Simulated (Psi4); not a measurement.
**Si₄ (charge −4): single-point calculation**

Si₄, charge −4, multiplicity 3, computed with B3LYP/6-31G*, UKS (Psi4 1.11).

The geometry is that of the parent species in another charge or spin state. The geometry comes from this level: GFN2-xTB.

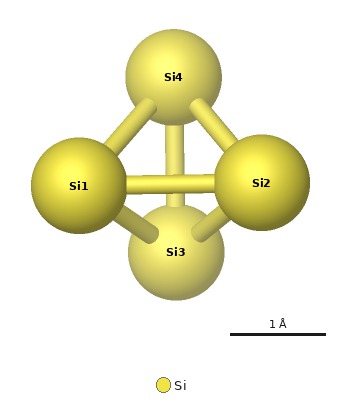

**Figure 1.** The structure as given in the input (ball-and-stick view, seen at a tilt; atoms are numbered from 1 in the order of the input).

Input (job.in):
```
memory 1600 MB

molecule system {
  -4 3
  Si     1.192070     0.002750     0.077130
  Si    -0.464400     0.319820     0.998540
  Si    -0.347870     0.727680    -0.815170
  Si    -0.379790    -1.050250    -0.260510
  symmetry c1
  no_reorient
  no_com
}

set basis 6-31G*
set reference uks
set puream true
set e_convergence 1e-09
set d_convergence 1e-08
set scf_type pk
set dft_radial_points 99
set dft_spherical_points 590
set maxiter 200

E, wfn = energy('b3lyp', return_wfn=True)
oeprop(wfn, 'LOWDIN_CHARGES', 'WIBERG_LOWDIN_INDICES', 'DIPOLE')
```

Launch command:
```bash
psi4 -i job.in -o job.out -n 1
```

Output:
```
Psi4 1.11 release

   => Loading Basis Set <=

    Name: 6-31G*
    Role: ORBITAL
    Keyword: BASIS

         ---------------------------------------------------------
                                   SCF
                              UKS Reference
                        1 Threads,   1525 MiB Core
         ---------------------------------------------------------

  ==> Geometry <==

    Molecular point group: c1
    Full point group: C1

    Geometry (in Angstrom), charge = -4, multiplicity = 3:

       Center              X                  Y                   Z               Mass
    ------------   -----------------  -----------------  -----------------  -----------------
         SI           1.192070000000     0.002750000000     0.077130000000    27.976926534650
         SI          -0.464400000000     0.319820000000     0.998540000000    27.976926534650
         SI          -0.347870000000     0.727680000000    -0.815170000000    27.976926534650
         SI          -0.379790000000    -1.050250000000    -0.260510000000    27.976926534650

  Running in c1 symmetry.

  Rotational constants: A =      0.17367  B =      0.16566  C =      0.16565 [cm^-1]
  Rotational constants: A =   5206.48717  B =   4966.30977  C =   4966.09436 [MHz]
  Nuclear repulsion =  328.955874723462045

  Charge       = -4
  Multiplicity = 3
  Electrons    = 60
  Nalpha       = 31
  Nbeta        = 29

  ==> Algorithm <==

  SCF Algorithm Type is PK.
  DIIS enabled.
  MOM disabled.
  Fractional occupation disabled.
  Guess Type is SAD.
  Energy threshold   = 1.00e-09
  Density threshold  = 1.00e-08
  Integral threshold = 1.00e-12

  ==> Primary Basis <==

  Basis Set: 6-31G*
    Blend: 6-31G*
    Number of shells: 32
    Number of basis functions: 72
    Number of Cartesian functions: 76
    Spherical Harmonics?: true
    Max angular momentum: 2

  ==> DFT Potential <==

   => LibXC <=

    Version 7.1.2

   => Composite Functional: B3LYP <=

    B3LYP Hyb-GGA Exchange-Correlation Functional

    Deriv               =              1
    GGA                 =           TRUE
    Meta                =          FALSE

    Exchange Hybrid     =           TRUE
    MP2 Hybrid          =          FALSE

   => Exchange Functionals <=

    0.0800   Slater exchange
    0.7200         Becke 88

   => Exact (HF) Exchange <=

    0.2000               HF

   => Correlation Functionals <=

    0.1900   Vosko, Wilk & Nusair (VWN5_RPA)
    0.8100   Lee, Yang & Parr

   => LibXC Density Thresholds  <==

    XC_HYB_GGA_XC_B3LYP:  1.00E-15

   => Molecular Quadrature <=

    Radial Scheme          =       TREUTLER
    Pruning Scheme         =           NONE
    Nuclear Scheme         =       TREUTLER

    Blocking Scheme        =         OCTREE
    BS radius alpha        =              1
    Pruning alpha          =              1
    Radial Points          =             99
    Spherical Points       =            590
    Total Points           =         215319
    Total Blocks           =           1707
    Max Points             =            256
    Max Functions          =             70
    Weights Tolerance      =       1.00E-15

  ==> Integral Setup <==

  Using in-core PK algorithm.
   Calculation information:
      Number of atoms:                   4
      Number of AO shells:              32
      Number of primitives:            108
      Number of atomic orbitals:        76
      Number of basis functions:        72

      Integral cutoff                 1.00e-12
      Number of threads:                 1

  Performing in-core PK
  Using 6909012 doubles for integral storage.
  We computed 136175 shell quartets total.
  Whereas there are 139656 unique shell quartets.

  ==> DiskJK: Disk-Based J/K Matrices <==

    J tasked:                  Yes
    K tasked:                  Yes
    wK tasked:                  No
    Memory [MiB]:              748
    Schwarz Cutoff:          1E-12

  Cached 100.0% of DFT collocation blocks in 0.387 [GiB].

  Minimum eigenvalue in the overlap matrix is 2.6424846449E-03.
  Reciprocal condition number of the overlap matrix is 4.1336161208E-04.
    Using symmetric orthogonalization.

  ==> Pre-Iterations <==

  SCF Guess: Superposition of Atomic Densities via on-the-fly atomic UHF (no occupation information).

   -------------------------
    Irrep   Nso     Nmo
   -------------------------
     A         72      72
   -------------------------
    Total      72      72
   -------------------------

  ==> Iterations <==

                        Total Energy        Delta E     RMS |[F,P]|

   @UKS iter SAD: -1159.39138894701591   -1.15939e+03   0.00000e+00
   @UKS iter   1: -1154.50071941463966    4.89067e+00   2.01581e-02 DIIS/ADIIS
   @UKS iter   2: -1147.66218336171573    6.83854e+00   3.47411e-02 DIIS/ADIIS
   @UKS iter   3: -1156.40818987223497   -8.74601e+00   4.38473e-03 DIIS/ADIIS
   @UKS iter   4: -1156.25973277348658    1.48457e-01   6.72384e-03 DIIS/ADIIS
   @UKS iter   5: -1156.49435822694181   -2.34625e-01   9.08005e-04 DIIS/ADIIS
   @UKS iter   6: -1156.49990056711590   -5.54234e-03   6.41633e-04 DIIS/ADIIS
   @UKS iter   7: -1156.50260532290758   -2.70476e-03   2.93234e-04 DIIS/ADIIS
   @UKS iter   8: -1156.50422222139173   -1.61690e-03   1.72842e-04 DIIS/ADIIS
   @UKS iter   9: -1156.50550627600319   -1.28405e-03   1.88268e-04 DIIS/ADIIS
   @UKS iter  10: -1156.50636424315144   -8.57967e-04   1.32485e-04 DIIS/ADIIS
   @UKS iter  11: -1156.50742511289832   -1.06087e-03   7.44294e-05 DIIS
   @UKS iter  12: -1156.50788081789165   -4.55705e-04   4.00865e-05 DIIS
   @UKS iter  13: -1156.50817885698916   -2.98039e-04   2.67393e-05 DIIS
   @UKS iter  14: -1156.50824640975679   -6.75528e-05   2.47778e-05 DIIS
   @UKS iter  15: -1156.50833856721533   -9.21575e-05   1.99178e-05 DIIS
   @UKS iter  16: -1156.50849847596464   -1.59909e-04   2.06881e-05 DIIS
   @UKS iter  17: -1156.50858832307404   -8.98471e-05   1.79120e-05 DIIS
   @UKS iter  18: -1156.50858907737916   -7.54305e-07   1.76079e-05 DIIS
   @UKS iter  19: -1156.50866621904947   -7.71417e-05   1.82094e-05 DIIS
   @UKS iter  20: -1156.50865312058136    1.30985e-05   1.95501e-05 DIIS
   @UKS iter  21: -1156.50856884239579    8.42782e-05   2.01393e-05 DIIS
   @UKS iter  22: -1156.50852699544680    4.18469e-05   3.26758e-05 DIIS
   @UKS iter  23: -1156.50850269329226    2.43022e-05   2.62408e-05 DIIS
   @UKS iter  24: -1156.50856810814116   -6.54148e-05   1.56902e-05 DIIS
   @UKS iter  25: -1156.50854339804550    2.47101e-05   1.02079e-05 DIIS
   @UKS iter  26: -1156.50854248881524    9.09230e-07   9.30433e-06 DIIS
   @UKS iter  27: -1156.50854613571141   -3.64690e-06   3.61510e-06 DIIS
   @UKS iter  28: -1156.50854957489196   -3.43918e-06   2.72555e-06 DIIS
   @UKS iter  29: -1156.50854928385365    2.91038e-07   1.70604e-06 DIIS
   @UKS iter  30: -1156.50854868651527    5.97338e-07   2.96438e-06 DIIS
   @UKS iter  31: -1156.50854899516776   -3.08652e-07   1.10416e-06 DIIS
   @UKS iter  32: -1156.50854916043886   -1.65271e-07   9.03207e-07 DIIS
   @UKS iter  33: -1156.50854911462125    4.58176e-08   9.29589e-07 DIIS
   @UKS iter  34: -1156.50854916662229   -5.20010e-08   5.92081e-07 DIIS
   @UKS iter  35: -1156.50854922199233   -5.53700e-08   3.35355e-07 DIIS
   @UKS iter  36: -1156.50854923891643   -1.69241e-08   1.17097e-07 DIIS
   @UKS iter  37: -1156.50854924190548   -2.98905e-09   8.12832e-08 DIIS
   @UKS iter  38: -1156.50854924257555   -6.70070e-10   6.45168e-08 DIIS
   @UKS iter  39: -1156.50854924276086   -1.85310e-10   2.26247e-08 DIIS
   @UKS iter  40: -1156.50854924278110   -2.02363e-11   1.22435e-08 DIIS
   @UKS iter  41: -1156.50854924278883   -7.73070e-12   1.07121e-08 DIIS
   @UKS iter  42: -1156.50854924278951   -6.82121e-13   8.09546e-09 DIIS
  Energy and wave function converged.

  ==> Post-Iterations <==

   Electrons on quadrature grid:
      Nalpha   =   30.9999998918 ; deviation = -1.082e-07
      Nbeta    =   28.9999998931 ; deviation = -1.069e-07
      Ntotal   =   59.9999997849 ; deviation = -2.151e-07

   @Spin Contamination Metric:   4.005534011E-03
   @S^2 Expected:                2.000000000E+00
   @S^2 Observed:                2.004005534E+00
   @S   Expected:                1.000000000E+00
   @S   Observed:                1.000000000E+00

    Orbital Energies [Eh]
    ---------------------

    Alpha Occupied:

       1A    -65.349385     2A    -65.349322     3A    -65.340588
       4A    -65.339627     5A     -4.531895     6A     -4.530112
       7A     -4.524241     8A     -4.522425     9A     -2.894695
      10A     -2.889073    11A     -2.888601    12A     -2.887734
      13A     -2.886594    14A     -2.882851    15A     -2.881681
      16A     -2.879983    17A     -2.879315    18A     -2.879134
      19A     -2.877260    20A     -2.875121    21A     -0.052618
      22A      0.269881    23A      0.275405    24A      0.291031
      25A      0.412971    26A      0.495835    27A      0.498454
      28A      0.504177    29A      0.504556    30A      0.517378
      31A      0.619657

    Alpha Virtual:

      32A      0.653210    33A      0.657317    34A      0.718204
      35A      0.720364    36A      0.722979    37A      0.726712
      38A      0.815122    39A      0.830640    40A      0.830978
      41A      0.834421    42A      0.848808    43A      0.924518
      44A      1.036961    45A      1.044825    46A      1.051100
      47A      1.058775    48A      1.062580    49A      1.063991
      50A      1.070059    51A      1.082602    52A      1.085009
      53A      1.181251    54A      1.182673    55A      1.190391
      56A      1.292476    57A      1.311967    58A      1.318163
      59A      1.504880    60A      1.506187    61A      1.526147
      62A      1.530797    63A      1.561345    64A      1.564088
      65A      1.633205    66A      1.636883    67A      1.980194
      68A      2.009792    69A      2.016217    70A      2.077332
      71A      2.079940    72A      2.101968

    Beta Occupied:

       1A    -65.348630     2A    -65.348567     3A    -65.338851
       4A    -65.338304     5A     -4.531015     6A     -4.529259
       7A     -4.522506     8A     -4.520093     9A     -2.894153
      10A     -2.887804    11A     -2.886421    12A     -2.885995
      13A     -2.884829    14A     -2.882443    15A     -2.880869
      16A     -2.877995    17A     -2.876518    18A     -2.876215
      19A     -2.874898    20A     -2.873888    21A     -0.043098
      22A      0.291888    23A      0.297548    24A      0.299383
      25A      0.424463    26A      0.503007    27A      0.511520
      28A      0.513575    29A      0.525833

    Beta Virtual:

      30A      0.571690    31A      0.660018    32A      0.662770
      33A      0.671330    34A      0.729292    35A      0.731691
      36A      0.734822    37A      0.738382    38A      0.828942
      39A      0.836498    40A      0.838733    41A      0.855664
      42A      0.859318    43A      0.931901    44A      1.049361
      45A      1.059850    46A      1.060856    47A      1.071825
      48A      1.073625    49A      1.075968    50A      1.078582
      51A      1.092618    52A      1.093080    53A      1.194354
      54A      1.195256    55A      1.197402    56A      1.302029
      57A      1.324104    58A      1.328851    59A      1.518902
      60A      1.519453    61A      1.536942    62A      1.540190
      63A      1.569817    64A      1.571580    65A      1.644200
      66A      1.645012    67A      1.987343    68A      2.019458
      69A      2.020203    70A      2.086336    71A      2.086665
      72A      2.109158

    Final Occupation by Irrep:
              A
    DOCC [    29 ]
    SOCC [     2 ]
    NA   [    31 ]
    NB   [    29 ]

  @UKS Final Energy: -1156.50854924278951

   => Energetics <=

    Nuclear Repulsion Energy =            328.9558747234620455
    One-Electron Energy =               -2301.6543770477064754
    Two-Electron Energy =                 884.7112331956485605
    DFT Exchange-Correlation Energy =     -68.5212801141937575
    Empirical Dispersion Energy =           0.0000000000000000
    VV10 Nonlocal Energy =                  0.0000000000000000
    Total Energy =                      -1156.5085492427897407

  UHF NO Occupations:
  HONO-2 :   29  A 1.9995531
  HONO-1 :   30  A 1.0000000
  HONO-0 :   31  A 1.0000000
  LUNO+0 :   32  A 0.0004469
  LUNO+1 :   33  A 0.0003975
  LUNO+2 :   34  A 0.0003609
  LUNO+3 :   35  A 0.0002450

Computation Completed

Properties will be evaluated at   0.000000,   0.000000,   0.000000 [a0]

Properties computed using the SCF density matrix

 Multipole Moments:

 ------------------------------------------------------------------------------------
     Multipole            Electronic (a.u.)      Nuclear  (a.u.)        Total (a.u.)
 ------------------------------------------------------------------------------------

 L = 1.  Multiply by 2.5417464519 to convert [e a0] to [Debye]
 Dipole X            :          0.3549757            0.0002646            0.3552402
 Dipole Y            :         -0.2760398            0.0000000           -0.2760398
 Dipole Z            :         -0.0388118           -0.0002646           -0.0390763
 Magnitude           :                                                    0.4515757

 ------------------------------------------------------------------------------------

	total time  =         42 seconds =       0.70 minutes

Properties will be evaluated at   0.000000,   0.000000,   0.000000 [a0]
OEProp: No title given, name of density matrix used for the following properties is 'SCF alpha density'

 Multipole Moments:

 ------------------------------------------------------------------------------------
     Multipole            Electronic (a.u.)      Nuclear  (a.u.)        Total (a.u.)
 ------------------------------------------------------------------------------------

 L = 1.  Multiply by 2.5417464519 to convert [e a0] to [Debye]
 Dipole X            :          0.3549757            0.0002646            0.3552402
 Dipole Y            :         -0.2760398            0.0000000           -0.2760398
 Dipole Z            :         -0.0388118           -0.0002646           -0.0390763
 Magnitude           :                                                    0.4515757

 ------------------------------------------------------------------------------------
  Lowdin Charges: (a.u.)
   Center  Symbol    Alpha    Beta     Spin     Total
       1    SI     7.80738  7.24086  0.56652 -1.04823
       2    SI     7.71698  7.25282  0.46416 -0.96980
       3    SI     7.71687  7.25288  0.46400 -0.96975
       4    SI     7.75877  7.25345  0.50532 -1.01221

  Total alpha = 31.00000, Total beta = 29.00000, Total charge = -4.00000

  Wiberg Bond Indices using Orthogonal Lowdin Orbitals:

  Total Bond Index:
  Irrep: 1 Size: 4 x 4

                 1                   2                   3                   4

    1     0.00000000000000     1.29862646560507     1.29957533490631     1.44127790568874
    2     1.29862646560507     0.00000000000000     1.59694029835912     1.37499904167345
    3     1.29957533490631     1.59694029835912     0.00000000000000     1.37420196371774
    4     1.44127790568874     1.37499904167345     1.37420196371774     0.00000000000000

  Alpha Contribution:
  Irrep: 1 Size: 4 x 4

                 1                   2                   3                   4

    1     0.00000000000000     0.75561822953253     0.75613254987620     0.63870236361910
    2     0.75561822953253     0.00000000000000     0.77542996117033     0.80068616138094
    3     0.75613254987620     0.77542996117033     0.00000000000000     0.80026210770892
    4     0.63870236361910     0.80068616138094     0.80026210770892     0.00000000000000

  Beta Contribution:
  Irrep: 1 Size: 4 x 4

                 1                   2                   3                   4

    1     0.00000000000000     0.54300823607254     0.54344278503011     0.80257554206964
    2     0.54300823607254     0.00000000000000     0.82151033718879     0.57431288029251
    3     0.54344278503011     0.82151033718879     0.00000000000000     0.57393985600882
    4     0.80257554206964     0.57431288029251     0.57393985600882     0.00000000000000

  Atomic Valences:

 #  #
 Irrep: 1
      1:    4.039479706200115
      2:    4.270565805637643
      3:    4.270717596983174
      4:    4.190478911079928

    Psi4 run time: 0:00:42.36
```

Results in brief:

```json
{"quantity": "outcome", "value": "converged"}
{"quantity": "total energy", "value": "−1156.508549 hartree"}
{"quantity": "basis functions", "value": "72"}
{"quantity": "⟨S²⟩", "value": "2.004"}
{"quantity": "hardware", "value": "1 thread of AMD EPYC (Zen 3), 192 GiB of memory available, shared host"}
{"quantity": "wall time", "value": "44 s"}
{"quantity": "peak memory", "value": "0.65 GiB"}
```

Remarks:

Also noted for this run: unbound anion.
